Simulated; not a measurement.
## Single-point calculation, with input and output: Cd

Cd (P6₃/mmc, 2 atoms in the cell), computed with DFT, r2SCAN, plane waves, PAW, no spin polarisation.

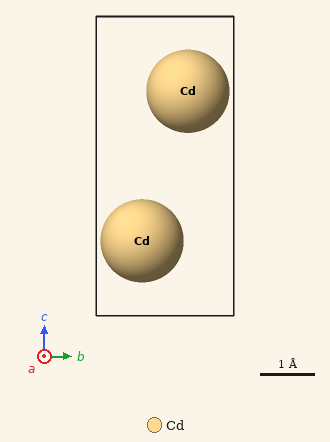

Fig. 1: The structure (spheres-only view of the cell of the calculation, along the a axis). An atom can appear more than once, as a periodic image.

## Input
```yaml
crystal:
  lattice:
    - [2.979999595517, 2.886750255869e-11, 0.0]
    - [-1.489999797784, 2.580755352971, 0.0]
    - [0.0, 0.0, 5.6202792372]
  atoms:
    - { symbol: Cd, position: [0.3333333333333, 0.6666666666667, 0.75] }
    - { symbol: Cd, position: [0.6666666666667, 0.3333333333333, 0.25] }
basis:
  ecutwfc: 500
  ecutrho_ratio: 12
kpoints:
  mp_grid: { grid: [14, 14, 6], shift: [0.5, 0.5, 0.5] }
hamiltonian:
  xc: r2scan
scf:
  occupations: { method: fermi_dirac, width: 0.025 }
output:
  forces: true
  stress: true
```

Machine: 4 threads of Arm Neoverse V1, 24 GiB of memory available, shared host.

Run as:
```bash
dft run input.yaml --threads 4 --pin off --max-ram 9216MiB --backend cpu --events-out ev --progress --plain --runs-dir out
```

## The program's output
```
Warning: crystal.symmetry: narrowed to the stabiliser of the k-point mesh — unitary ops 24 → 8; excluded 16 operations that carry a point of the 14×14×6 mesh (shift [0.5, 0.5, 0.5]) off the mesh (the run samples exactly the mesh kpoints.mp_grid names, as under crystal.symmetry.detect: false, and its converged state has the mesh's symmetry, not the crystal's; ε∞, the Born charges and the force constants of a linear response (`dielectric:` by the response, `phonons.method: dfpt`) are averaged over those of the crystal's operations that the state keeps within a tolerance, where `mesh_tensors`, `unaveraged_element` or `gamma_mean_max_change_ev_ang2` stands beside them; a row that `dielectric.field_direction` solves alone is averaged likewise, with nothing beside; a Γ-centred mesh of equal divisions is mapped onto itself by every operation and keeps the whole group, as does a half-shifted one under kpoints.further_shifts: images)
Engine: dft, aarch64-unknown-linux-gnu
Pseudopotentials: kind: paw
Pseudopotential: Cd, paw, valence charge 20, recommended cutoff 500 eV (meta_gga), Cd.paw
Functional definition: r2SCAN
  parameter k0 = 0.174
  parameter k1 = 0.065
  parameter a1 = 4.9479
  exchange = r2scan_x(k0 = k0, k1 = k1, a1 = a1)
  correlation = r2scan_c
Crystal: 2 atoms, lattice volume = 43.224 Å³
Basis set: ecut = 500 eV, 1113 PW (Γ), exchange–correlation on 160×160×288 points (64 copies of the dense FFT grid, shifted against one another)
Bands: 24, of which v1, the nominal top of the filled ones, is band 20 counted from 1 (19 counted from 0)
Symmetry: 8 space group operations
k-points: 168 of 1176
Non-local potential: Cd, projectors of the file, l = 0: 3, l = 1: 2, l = 2: 2, l = 3: 1
PAW form: soft (Blöchl's): semilocal exchange-correlation on the pseudo side does not see the compensation charge
PAW frozen core: Cd, regenerated for the run's functional (the file was generated under x = pbe(κ = 0.804, μ = 0.2195149727645171), c = pbe(β = 0.06672455060314922))
PAW one-centre angular grid: Cd, 590 points (default); XC on 160 Gauss nodes
Initial density: superposition of atomic densities (neutral atoms: chi_scale 0, normalization atom), corrected by the library's trained network
Initial wavefunctions: pseudopotential atomic-orbital guess
Functional: x = r2scan, c = r2scan; τ floored in thin density (d = 2e-4 eV/Å³)
SCF iter   1: F=—  HF=-16536.350013 eV  |F-HF|=—  |Δ(HF+E_count)|=         —  Δρ=6.19e-3  dr2=8.74e-3  dr2_τ=1.32e-2  ethr=1.77e-3  ⟨swp⟩=5.6  Hψ=15742  notcnv=0
preconditioner: auto → Kerker (q_TF=auto, 2.693 Å⁻¹)  [metal: Δε(μ)=0.043 eV  Ē_g=14.030 eV  σ=0.025 eV  W_gap=0.40  n_scr=22 (ndim 8)  ℏωp=27.7 eV  f_vac=0.000  D(μ)=0.53/eV (n_scr^D=2)]
SCF iter   2: F=—  HF=-16536.357247 eV  |F-HF|=—  |Δ(HF+E_count)|=   7.23e-3  Δρ=3.74e-3  dr2=3.53e-3  dr2_τ=4.83e-4  ethr=2.18e-5  ⟨swp⟩=2.2  Hψ=6551  notcnv=0  defer=4
preconditioner: auto → Resta (q_TF=auto, 2.693 Å⁻¹)  ε∞=4.9  [insulator: Δε(μ)=0.056 eV  Ē_g=14.003 eV  σ=0.025 eV  W_gap=0.51  n_scr=22 (ndim 8)  ℏωp=27.7 eV  f_vac=0.000  D(μ)=0.50/eV (n_scr^D=2)  ε∞_Penn≈4.9]
SCF iter   3: F=—  HF=-16536.357432 eV  |F-HF|=—  |Δ(HF+E_count)|=   1.85e-4  Δρ=5.25e-4  dr2=1.10e-4  dr2_τ=8.04e-6  ethr=8.82e-6  ⟨swp⟩=2.0  Hψ=6712  notcnv=0  defer=4
SCF iter   4: F=—  HF=-16536.357535 eV  |F-HF|=—  |Δ(HF+E_count)|=   1.03e-4  Δρ=1.85e-4  dr2=2.24e-5  dr2_τ=2.93e-7  ethr=2.74e-7  ⟨swp⟩=2.4  Hψ=6542  notcnv=0  defer=4
SCF iter   5: F=—  HF=-16536.357540 eV  |F-HF|=—  |Δ(HF+E_count)|=   5.91e-6  Δρ=8.54e-5  dr2=4.47e-6  dr2_τ=3.64e-8  ethr=5.60e-8  ⟨swp⟩=2.0  Hψ=5909  notcnv=0  defer=4
SCF iter   6: F=—  HF=-16536.357545 eV  |F-HF|=—  |Δ(HF+E_count)|=   4.68e-6  Δρ=3.71e-5  dr2=5.45e-7  dr2_τ=1.19e-8  ethr=1.12e-8  ⟨swp⟩=2.0  Hψ=5949  notcnv=0  defer=4
SCF iter   7: F=-16536.357546 eV  HF=-16536.357546 eV  |F-HF|=5.28e-8  |Δ(HF+E_count)|=   6.62e-7  Δρ=7.73e-6  dr2=3.29e-8  dr2_τ=5.04e-10  ethr=2.50e-10  ⟨swp⟩=4.3  Hψ=13516  notcnv=0
SCF 1 converged in 7 iterations: F = -16536.357546 eV  dr2 = 3.29e-8
  greatest PAW one-centre occupation: 1.001 electrons in one spin orbital (limit 2), on the Cd atom at site 1 (counted from 0), in its partial waves of l = 0
```

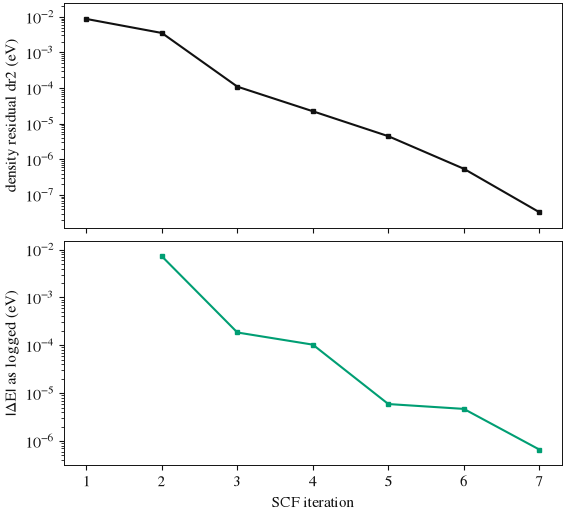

Fig. 2: Convergence of the self-consistent field: density residual dr2 and size of the energy change against the SCF iteration. The residual falls at every step.

```
SCF converged after 7 iterations
Free energy (F): -16536.357546 eV
Harris-Foulkes:  -16536.357546 eV  (|F-HF|=5.28e-8)
Internal energy: -16536.356497 eV  (E = F + TS)
E sigma→0 (E₀):  -16536.357022 eV
Entropy (-TS):   -0.001048 eV (-0.524 meV/atom)
Fermi energy:    14.680464 eV
--- Per-component energies (eV) ---
  E_band       = -838.552153
  E_kinetic    = 1010.965342
  E_local      = -5886.730613  (includes V_loc(G=0)·N_el)
  E_nonlocal   = 65.462262
  E_hartree    = 2773.778191
  E_xc         = -337.957585
  E_vxc        = -494.340268  (∫ρ·V_xc dr)
  E_paw        = -8208.572388  (= ΣΔE_a)
  E_vpaw       = -1116.668501  (= ΣTr[D̂ρ^β])
  E_aug_tail   = -0.000000  (compensation charges beyond the density's cutoff)
  E_vtau       = 35.208957  (kinetic-family band-sum trace: ∫τ·v_τ [+ j·A + Jᵃ·Aᵃ] dr)
  E_ewald      = -5952.172165
  E_core_change = -1.129541  (= ΣΔE_core)
  E_smearing   = -0.001048  (= −TS)
  E_closure    = -0.000000  (closes the sum)
  Σ components = -16536.357546   (vs F -16536.357546, Δ=0.00e0)
--- Forces (eV/Å), atoms counted from 1 ---
  atom   1  Cd     0.00276464    -0.00159617     0.00000000
  atom   2  Cd    -0.00276464     0.00159617     0.00000000
  max |Σ_I F_I| component: 2.78e-17 eV/Å
--- Stress (GPa, compression-positive) ---
        0.307584       0.202124       0.000000
        0.202124       0.540977       0.000000
        0.000000       0.000000       0.526643
  P = ⅓ Tr σ = 0.4584 GPa (4.584 kbar)
```

## Results in brief

- outcome: converged
- space group (tolerance 0.01 Å): P6₃/mmc (194)
- electrons treated: 40
- free energy: −16536.3575 eV
- Fermi energy: 14.680 eV
- pressure: 0.46 GPa
- largest force (length of the vector): 0.003 eV/Å
- wall time: 9.6 s (CPU time 30 s)
- peak memory: 1 GiB

Settings chosen away from the usual ones: scf.occupations.method = "fermi_dirac", scf.occupations.width = 0.025, kpoints.mp_grid.shift = [0.5, 0.5, 0.5], basis.ecutrho_ratio = 12. Warnings of the run: the k-point mesh lowers the symmetry that the run can use.
